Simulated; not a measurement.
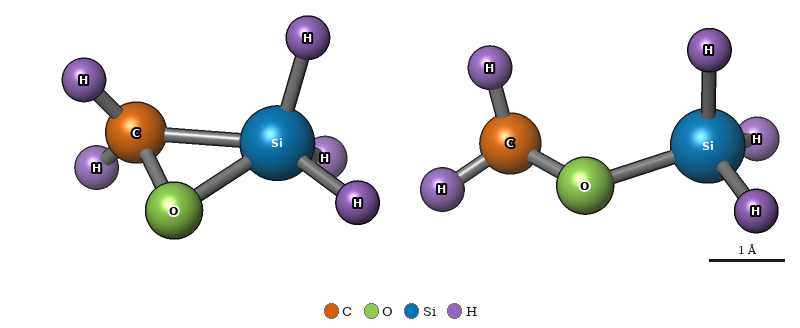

Two geometries of CH₅OSi (charge −1), drawn at one scale. One is the start of a relaxation, the other its converged end. A ball-and-stick model, seen face on.

Method: RKS PBE-D4/def2-SVPD. (force threshold 0.03 eV/Å; at most 250 steps)

### Which one is relaxed?

The left one is the relaxed one. The atom that moves furthest after the best rigid fit is an H atom (1.06 Å). By element the largest moves are H 1.06 Å, O 0.55 Å, C 0.43 Å, Si 0.43 Å. Some distances before and after: C–Si 2.682 → 1.931 Å, C–O 1.379 → 1.505 Å, H–Si 1.420 → 1.542 Å, H–Si 1.542 → 1.579 Å. Bond angles that change, for instance: C–O–Si 117.1° → 72.1°, O–Si–H 99.2° → 125.3°, H–Si–H 117.7° → 97.4°. Among other motions, torsion angles change about C–O by about 40°. The energy falls by 38.0 kcal/mol in 9 accepted moves (10 points after the start). Largest force component: 4.4 eV/Å at the start, 0.02 eV/Å at the end. The line search rejected the trial step at point 7 of the run, counted from 0.

The run behind this (8 atoms in its input) took 19 s (wall time) on 2 threads of Arm Neoverse V2. Launch command: `dft run in.yaml --threads 2 --pin off --events-out ev --progress --plain --max-ram 4352MiB`. The host was shared, so the time is rough. The program was a development build.
